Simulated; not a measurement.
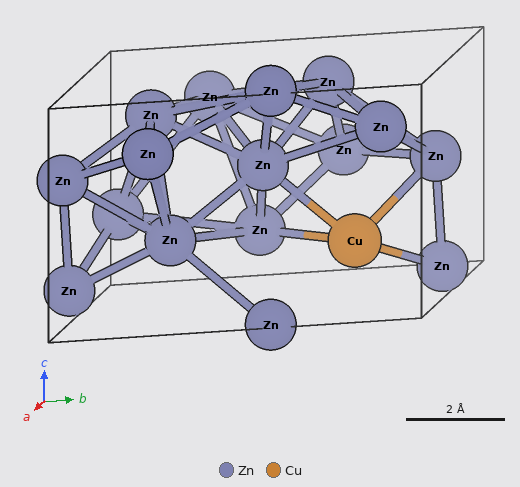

Fig. 1: The starting structure (ball-and-stick view of the cell of the calculation, seen slightly off an axis).

Run report: Zn12Cu, molecular dynamics (part 1 of 3)

- system: Zn12Cu (defect cell, 13 atoms in the cell)
- method: DFT PBE, scalar-relativistic, plane waves, PAW, no spin polarisation

It belongs to a series of runs on one base structure; here: dynamics from the last frame of the run before.

Input
```yaml
accuracy: low
crystal:
  lattice:
    - [5.32, 0.0, 0.0]
    - [-3.99, 6.910883, 0.0]
    - [0.0, 0.0, 4.93696]
  atoms:
    - { symbol: Zn, position: [0.09410277, 0.03596313, 0.32229236] }
    - { symbol: Zn, position: [0.40613414, 0.17622007, 0.80790679] }
    - { symbol: Zn, position: [-0.04755442, 0.25837843, -0.2320452] }
    - { symbol: Zn, position: [0.1795132, 0.43002188, 0.23587081] }
    - { symbol: Zn, position: [-0.05614622, 0.88149333, -0.1818665] }
    - { symbol: Zn, position: [0.07747958, 0.63747968, 0.53224719] }
    - { symbol: Zn, position: [0.4693459, -0.03221214, 0.09558599] }
    - { symbol: Zn, position: [0.57240158, 0.25559123, 0.30558902] }
    - { symbol: Zn, position: [0.90659744, 0.58046513, -0.00676609] }
    - { symbol: Zn, position: [0.56479162, 0.50259594, 0.59950251] }
    - { symbol: Zn, position: [0.40901314, 0.65229011, -0.09708818] }
    - { symbol: Zn, position: [0.58692945, 0.96894301, 0.595358] }
    - { symbol: Cu, position: [0.66205742, 0.76485681, 0.27351808] }
basis:
  ecutwfc: 420.0
kpoints:
  mp_grid: { grid: [2, 2, 2] }
hamiltonian:
  xc: pbe
scf:
  occupations: { method: fermi_dirac, width: 0.15 }
  lower_state_search: "off"
md:
  timestep: 3
  n_steps: 200
  ensemble: nvt_langevin
  temperature: 2100.0
  initial_velocities: maxwell_boltzmann
  seed: 91527
  friction: 0.005
```

Hardware: 1 thread of Arm Neoverse V1, 24 GiB of memory available, shared host.

Run as:
```bash
dft run input.yaml --threads 1 --pin off --max-ram 3072MiB --backend cpu --events-out ev --progress --plain --runs-dir out
```

Log
```
Warning: md: disabling space-group detection — thermal motion breaks the input geometry's symmetry, so no spatial operation reduces the k-mesh or symmetrises the density; time reversal is kept, so that k and −k are solved as one point where they differ and the mesh holds both, and exact exchange and, on two spinor components, a DFT+U term hold to it where the run has them: on two components no moment then forms, and a state that bears one, which a typed moment (crystal.atoms[].spin; refused beside efield: under a hybrid functional) reaches, can lie lower, under hf by electronvolts; crystal.symmetry.detect: false (a key that needs symmetry detection or time reversal refuses this as the deck is read) with time_reversal: false beside it drops time reversal too
band count auto-derived: 100 (N_el = 163.0; filled up to band 82; 98 by the electrons, moments and atoms)
Engine: dft, aarch64-unknown-linux-gnu
Pseudopotentials: kind: paw
Pseudopotential: Zn, paw, valence charge 12, recommended cutoff 420 eV (normal), Zn.paw
Pseudopotential: Cu, paw, valence charge 19, recommended cutoff 420 eV (normal), Cu.paw
Functional definition: PBE
  parameter kappa = 0.804
  parameter beta = 0.06672455060314922
  exchange = pbe_x(kappa = kappa, mu = beta*pi^2/3)
  correlation = pbe_c(beta = beta)
Crystal: 13 atoms, lattice volume = 181.512 Å³
Basis set: ecut = 420 eV, 3531 PW (Γ), exchange–correlation on 72×108×72 points (8 copies of the dense FFT grid, shifted against one another)
Bands: 100, of which v1, the nominal top of the filled ones, is band 82 counted from 1 (81 counted from 0)
Symmetry: 1 space group operations
k-points: 8
Non-local potential: Zn, projectors of the file, l = 0: 2, l = 1: 2, l = 2: 3, l = 3: 1
Non-local potential: Cu, projectors of the file, l = 0: 3, l = 1: 2, l = 2: 3, l = 3: 1
PAW form: soft (Blöchl's): semilocal exchange-correlation on the pseudo side does not see the compensation charge
PAW one-centre angular grid: Zn, 590 points (default); XC on 64 Gauss nodes
PAW one-centre angular grid: Cu, 590 points (default); XC on 64 Gauss nodes
Initial density: superposition of atomic densities (neutral atoms: chi_scale 0, normalization atom), corrected by the library's trained network
Initial wavefunctions: pseudopotential atomic-orbital guess
Functional: x = pbe(κ = 0.804, μ = 0.2195149727645171), c = pbe(β = 0.06672455060314922)
SCF iter   1: F=—  HF=-46451.231729 eV  |F-HF|=—  |Δ(HF+E_count)|=         —  Δρ=2.87e-3  dr2=2.93e-2  ethr=1.77e-3  ⟨swp⟩=7.4  Hψ=3533  notcnv=0  defer=15
preconditioner: auto → Kerker (q_TF=auto, 2.680 Å⁻¹)  [metal: Δε(μ)=0.169 eV  Ē_g=11.497 eV  σ=0.150 eV  W_gap=0.26  n_scr=46 (ndim 8)  ℏωp=34.3 eV  f_vac=0.000  D(μ)=3.10/eV (n_scr^D=18)]
SCF iter   2: F=—  HF=-46451.228444 eV  |F-HF|=—  |Δ(HF+E_count)|=   3.28e-3  Δρ=1.89e-3  dr2=1.39e-2  ethr=1.80e-5  ⟨swp⟩=2.0  Hψ=1007  notcnv=0  defer=15
SCF iter   3: F=—  HF=-46451.226503 eV  |F-HF|=—  |Δ(HF+E_count)|=   1.94e-3  Δρ=1.30e-3  dr2=3.19e-3  ethr=8.51e-6  ⟨swp⟩=2.0  Hψ=1366  notcnv=0  defer=15
SCF iter   4: F=—  HF=-46451.225073 eV  |F-HF|=—  |Δ(HF+E_count)|=   1.43e-3  Δρ=2.54e-4  dr2=1.92e-4  ethr=1.96e-6  ⟨swp⟩=2.0  Hψ=1370  notcnv=0  defer=15
SCF iter   5: F=—  HF=-46451.225057 eV  |F-HF|=—  |Δ(HF+E_count)|=   1.55e-5  Δρ=8.62e-5  dr2=2.27e-5  ethr=1.18e-7  ⟨swp⟩=2.9  Hψ=1490  notcnv=0  defer=15
SCF iter   6: F=—  HF=-46451.225072 eV  |F-HF|=—  |Δ(HF+E_count)|=   1.46e-5  Δρ=8.24e-5  dr2=8.23e-6  ethr=1.39e-8  ⟨swp⟩=2.0  Hψ=1412  notcnv=0  defer=15
SCF iter   7: F=—  HF=-46451.225111 eV  |F-HF|=—  |Δ(HF+E_count)|=   3.93e-5  Δρ=2.10e-5  dr2=1.44e-6  ethr=5.05e-9  ⟨swp⟩=2.0  Hψ=1405  notcnv=0  defer=15
SCF iter   8: F=—  HF=-46451.225111 eV  |F-HF|=—  |Δ(HF+E_count)|=   1.36e-7  Δρ=1.11e-5  dr2=2.80e-7  ethr=8.85e-10  ⟨swp⟩=3.0  Hψ=1391  notcnv=0  defer=15
SCF iter   9: F=—  HF=-46451.225111 eV  |F-HF|=—  |Δ(HF+E_count)|=   1.83e-8  Δρ=7.34e-6  dr2=6.22e-8  ethr=1.72e-10  ⟨swp⟩=2.0  Hψ=1403  notcnv=0  defer=15
SCF iter  10: F=-46451.225111 eV  HF=-46451.225111 eV  |F-HF|=4.30e-9  |Δ(HF+E_count)|=   2.83e-8  Δρ=1.26e-6  dr2=5.92e-9  ethr=7.98e-12  ⟨swp⟩=3.8  Hψ=3590  notcnv=0
SCF 1 converged in 10 iterations: F = -46451.225111 eV  dr2 = 5.92e-9
  greatest PAW one-centre occupation: 1.000 electrons in one spin orbital (limit 2), on the Cu atom at site 12 (counted from 0), in its partial waves of l = 0
md step     0: t =     0.00 fs  T =  1938.5 K  F+E_penalty+E_count = -46451.22511121 eV  E_kin = 3.257352 eV  (10 SCF iters)
Initial density: handed on by an earlier stage of this run
Initial wavefunctions: those handed on with the density
iter 1 solved again at ethr=9.52e-6 eV; its pass at ethr=3.10e-3 eV (dr2=1.55e-2 eV) is discarded
SCF iter   1: F=—  HF=-46451.261351 eV  |F-HF|=—  |Δ(HF+E_count)|=         —  Δρ=3.41e-3  dr2=1.26e-2  ethr=9.52e-6  ⟨swp⟩=2.2  Hψ=4119  notcnv=0
preconditioner: auto → Kerker (q_TF=auto, 2.680 Å⁻¹)  [metal: Δε(μ)=0.162 eV  Ē_g=11.490 eV  σ=0.150 eV  W_gap=0.26  n_scr=46 (ndim 8)  ℏωp=34.3 eV  f_vac=0.000  D(μ)=3.17/eV (n_scr^D=18)]
SCF iter   2: F=—  HF=-46451.257324 eV  |F-HF|=—  |Δ(HF+E_count)|=   4.03e-3  Δρ=1.92e-3  dr2=4.26e-3  ethr=7.71e-6  ⟨swp⟩=2.0  Hψ=1388  notcnv=0
SCF iter   3: F=—  HF=-46451.255683 eV  |F-HF|=—  |Δ(HF+E_count)|=   1.64e-3  Δρ=4.46e-4  dr2=2.25e-4  ethr=2.61e-6  ⟨swp⟩=2.0  Hψ=1451  notcnv=0
SCF iter   4: F=—  HF=-46451.255581 eV  |F-HF|=—  |Δ(HF+E_count)|=   1.02e-4  Δρ=1.54e-4  dr2=2.78e-5  ethr=1.38e-7  ⟨swp⟩=2.0  Hψ=1446  notcnv=0
SCF iter   5: F=—  HF=-46451.255589 eV  |F-HF|=—  |Δ(HF+E_count)|=   8.65e-6  Δρ=3.82e-5  dr2=2.90e-6  ethr=1.70e-8  ⟨swp⟩=3.0  Hψ=1485  notcnv=0
SCF iter   6: F=—  HF=-46451.255653 eV  |F-HF|=—  |Δ(HF+E_count)|=   6.36e-5  Δρ=3.11e-5  dr2=1.23e-6  ethr=1.78e-9  ⟨swp⟩=2.0  Hψ=1453  notcnv=0
SCF iter   7: F=—  HF=-46451.255653 eV  |F-HF|=—  |Δ(HF+E_count)|=   3.75e-7  Δρ=5.64e-6  dr2=8.35e-8  ethr=7.57e-10  ⟨swp⟩=2.0  Hψ=1449  notcnv=0
SCF iter   8: F=-46451.255653 eV  HF=-46451.255653 eV  |F-HF|=9.53e-9  |Δ(HF+E_count)|=   9.55e-9  Δρ=2.03e-6  dr2=1.23e-8  ethr=7.98e-12  ⟨swp⟩=4.5  Hψ=2912  notcnv=0
SCF 2 converged in 8 iterations: F = -46451.255653 eV  dr2 = 1.23e-8
md step     1: t =     3.00 fs  T =  1805.3 K  F+E_penalty+E_count = -46451.25565271 eV  E_kin = 3.033596 eV  (8 SCF iters)
[... from here on the SCF iterations and repeated set-up lines of each step are left out, up to the last step ...]
md step     2: t =     6.00 fs  T =  1700.7 K  F+E_penalty+E_count = -46451.27529047 eV  E_kin = 2.857778 eV  (8 SCF iters)
md step     3: t =     9.00 fs  T =  1492.9 K  F+E_penalty+E_count = -46451.28980268 eV  E_kin = 2.508563 eV  (8 SCF iters)
md step     4: t =    12.00 fs  T =  1418.7 K  F+E_penalty+E_count = -46451.30122666 eV  E_kin = 2.383940 eV  (8 SCF iters)
md step     5: t =    15.00 fs  T =  1417.3 K  F+E_penalty+E_count = -46451.30574929 eV  E_kin = 2.381664 eV  (7 SCF iters)
md step     6: t =    18.00 fs  T =  1372.5 K  F+E_penalty+E_count = -46451.30653684 eV  E_kin = 2.306320 eV  (7 SCF iters)
md step     7: t =    21.00 fs  T =  1334.0 K  F+E_penalty+E_count = -46451.31254456 eV  E_kin = 2.241625 eV  (7 SCF iters)
md step     8: t =    24.00 fs  T =  1351.7 K  F+E_penalty+E_count = -46451.33979772 eV  E_kin = 2.271297 eV  (7 SCF iters)
md step     9: t =    27.00 fs  T =  1359.4 K  F+E_penalty+E_count = -46451.39286701 eV  E_kin = 2.284276 eV  (7 SCF iters)
md step    10: t =    30.00 fs  T =  1250.0 K  F+E_penalty+E_count = -46451.46647548 eV  E_kin = 2.100517 eV  (8 SCF iters)
md step    11: t =    33.00 fs  T =  1333.0 K  F+E_penalty+E_count = -46451.56068295 eV  E_kin = 2.239978 eV  (7 SCF iters)
md step    12: t =    36.00 fs  T =  1503.2 K  F+E_penalty+E_count = -46451.66369769 eV  E_kin = 2.525948 eV  (8 SCF iters)
md step    13: t =    39.00 fs  T =  1508.9 K  F+E_penalty+E_count = -46451.75776897 eV  E_kin = 2.535579 eV  (6 SCF iters)
md step    14: t =    42.00 fs  T =  1553.7 K  F+E_penalty+E_count = -46451.85364994 eV  E_kin = 2.610798 eV  (6 SCF iters)
md step    15: t =    45.00 fs  T =  1597.0 K  F+E_penalty+E_count = -46451.94110234 eV  E_kin = 2.683649 eV  (6 SCF iters)
md step    16: t =    48.00 fs  T =  1608.6 K  F+E_penalty+E_count = -46452.00815664 eV  E_kin = 2.703115 eV  (6 SCF iters)
md step    17: t =    51.00 fs  T =  1505.3 K  F+E_penalty+E_count = -46452.05627273 eV  E_kin = 2.529545 eV  (7 SCF iters)
md step    18: t =    54.00 fs  T =  1619.6 K  F+E_penalty+E_count = -46452.09453576 eV  E_kin = 2.721499 eV  (6 SCF iters)
md step    19: t =    57.00 fs  T =  1565.6 K  F+E_penalty+E_count = -46452.12459170 eV  E_kin = 2.630810 eV  (7 SCF iters)
md step    20: t =    60.00 fs  T =  1612.4 K  F+E_penalty+E_count = -46452.13402282 eV  E_kin = 2.709428 eV  (8 SCF iters)
md step    21: t =    63.00 fs  T =  1416.0 K  F+E_penalty+E_count = -46452.12230551 eV  E_kin = 2.379411 eV  (7 SCF iters)
md step    22: t =    66.00 fs  T =  1411.0 K  F+E_penalty+E_count = -46452.09442681 eV  E_kin = 2.371040 eV  (6 SCF iters)
md step    23: t =    69.00 fs  T =  1327.0 K  F+E_penalty+E_count = -46452.07078305 eV  E_kin = 2.229792 eV  (7 SCF iters)
md step    24: t =    72.00 fs  T =  1213.7 K  F+E_penalty+E_count = -46452.05338510 eV  E_kin = 2.039497 eV  (6 SCF iters)
md step    25: t =    75.00 fs  T =  1301.7 K  F+E_penalty+E_count = -46452.04907183 eV  E_kin = 2.187421 eV  (7 SCF iters)
md step    26: t =    78.00 fs  T =  1361.1 K  F+E_penalty+E_count = -46452.06664928 eV  E_kin = 2.287123 eV  (7 SCF iters)
md step    27: t =    81.00 fs  T =  1281.8 K  F+E_penalty+E_count = -46452.08149971 eV  E_kin = 2.153827 eV  (7 SCF iters)
md step    28: t =    84.00 fs  T =  1195.1 K  F+E_penalty+E_count = -46452.08843982 eV  E_kin = 2.008172 eV  (6 SCF iters)
md step    29: t =    87.00 fs  T =  1154.8 K  F+E_penalty+E_count = -46452.08950981 eV  E_kin = 1.940538 eV  (6 SCF iters)
md step    30: t =    90.00 fs  T =  1277.4 K  F+E_penalty+E_count = -46452.08016607 eV  E_kin = 2.146567 eV  (8 SCF iters)
md step    31: t =    93.00 fs  T =  1128.9 K  F+E_penalty+E_count = -46452.06851564 eV  E_kin = 1.897063 eV  (7 SCF iters)
md step    32: t =    96.00 fs  T =  1128.4 K  F+E_penalty+E_count = -46452.05661839 eV  E_kin = 1.896111 eV  (6 SCF iters)
md step    33: t =    99.00 fs  T =  1193.9 K  F+E_penalty+E_count = -46452.03637480 eV  E_kin = 2.006287 eV  (7 SCF iters)
md step    34: t =   102.00 fs  T =  1224.9 K  F+E_penalty+E_count = -46452.01290031 eV  E_kin = 2.058237 eV  (7 SCF iters)
md step    35: t =   105.00 fs  T =  1319.2 K  F+E_penalty+E_count = -46451.99176223 eV  E_kin = 2.216701 eV  (7 SCF iters)
md step    36: t =   108.00 fs  T =  1266.2 K  F+E_penalty+E_count = -46451.97555293 eV  E_kin = 2.127768 eV  (7 SCF iters)
md step    37: t =   111.00 fs  T =  1241.8 K  F+E_penalty+E_count = -46451.95366177 eV  E_kin = 2.086642 eV  (7 SCF iters)
md step    38: t =   114.00 fs  T =  1146.0 K  F+E_penalty+E_count = -46451.91968622 eV  E_kin = 1.925654 eV  (7 SCF iters)
md step    39: t =   117.00 fs  T =  1214.9 K  F+E_penalty+E_count = -46451.88693346 eV  E_kin = 2.041458 eV  (7 SCF iters)
md step    40: t =   120.00 fs  T =  1177.0 K  F+E_penalty+E_count = -46451.85678163 eV  E_kin = 1.977853 eV  (8 SCF iters)
md step    41: t =   123.00 fs  T =  1302.0 K  F+E_penalty+E_count = -46451.82671774 eV  E_kin = 2.187877 eV  (7 SCF iters)
md step    42: t =   126.00 fs  T =  1292.3 K  F+E_penalty+E_count = -46451.79095407 eV  E_kin = 2.171576 eV  (7 SCF iters)
md step    43: t =   129.00 fs  T =  1204.7 K  F+E_penalty+E_count = -46451.74405767 eV  E_kin = 2.024379 eV  (7 SCF iters)
md step    44: t =   132.00 fs  T =  1302.2 K  F+E_penalty+E_count = -46451.69583930 eV  E_kin = 2.188178 eV  (6 SCF iters)
md step    45: t =   135.00 fs  T =  1268.7 K  F+E_penalty+E_count = -46451.64026476 eV  E_kin = 2.131980 eV  (7 SCF iters)
md step    46: t =   138.00 fs  T =   987.2 K  F+E_penalty+E_count = -46451.56488457 eV  E_kin = 1.658946 eV  (7 SCF iters)
md step    47: t =   141.00 fs  T =  1057.2 K  F+E_penalty+E_count = -46451.47676100 eV  E_kin = 1.776430 eV  (7 SCF iters)
md step    48: t =   144.00 fs  T =  1080.9 K  F+E_penalty+E_count = -46451.37241577 eV  E_kin = 1.816320 eV  (6 SCF iters)
md step    49: t =   147.00 fs  T =  1052.4 K  F+E_penalty+E_count = -46451.27027485 eV  E_kin = 1.768402 eV  (7 SCF iters)
md step    50: t =   150.00 fs  T =  1339.9 K  F+E_penalty+E_count = -46451.18026820 eV  E_kin = 2.251481 eV  (8 SCF iters)
md step    51: t =   153.00 fs  T =  1316.1 K  F+E_penalty+E_count = -46451.10530152 eV  E_kin = 2.211604 eV  (7 SCF iters)
md step    52: t =   156.00 fs  T =  1572.8 K  F+E_penalty+E_count = -46451.04921817 eV  E_kin = 2.642902 eV  (6 SCF iters)
md step    53: t =   159.00 fs  T =  1393.0 K  F+E_penalty+E_count = -46451.01985895 eV  E_kin = 2.340744 eV  (7 SCF iters)
md step    54: t =   162.00 fs  T =  1207.1 K  F+E_penalty+E_count = -46451.02465283 eV  E_kin = 2.028341 eV  (7 SCF iters)
md step    55: t =   165.00 fs  T =  1129.3 K  F+E_penalty+E_count = -46451.05504057 eV  E_kin = 1.897570 eV  (7 SCF iters)
md step    56: t =   168.00 fs  T =  1080.3 K  F+E_penalty+E_count = -46451.09947946 eV  E_kin = 1.815319 eV  (7 SCF iters)
md step    57: t =   171.00 fs  T =  1027.9 K  F+E_penalty+E_count = -46451.13887074 eV  E_kin = 1.727344 eV  (7 SCF iters)
md step    58: t =   174.00 fs  T =  1078.5 K  F+E_penalty+E_count = -46451.18597567 eV  E_kin = 1.812286 eV  (7 SCF iters)
md step    59: t =   177.00 fs  T =  1063.3 K  F+E_penalty+E_count = -46451.25398598 eV  E_kin = 1.786759 eV  (7 SCF iters)
md step    60: t =   180.00 fs  T =  1228.2 K  F+E_penalty+E_count = -46451.35240540 eV  E_kin = 2.063905 eV  (8 SCF iters)
md step    61: t =   183.00 fs  T =  1291.0 K  F+E_penalty+E_count = -46451.46330090 eV  E_kin = 2.169313 eV  (7 SCF iters)
md step    62: t =   186.00 fs  T =  1561.7 K  F+E_penalty+E_count = -46451.55950753 eV  E_kin = 2.624217 eV  (6 SCF iters)
md step    63: t =   189.00 fs  T =  1552.3 K  F+E_penalty+E_count = -46451.64029430 eV  E_kin = 2.608506 eV  (8 SCF iters)
```

Timing: the PBE dynamics run behind this (13 atoms in its input) took 30 min (wall time) on one thread of Arm Neoverse V1. The machine was shared, so the time is rough. The program was a development build.
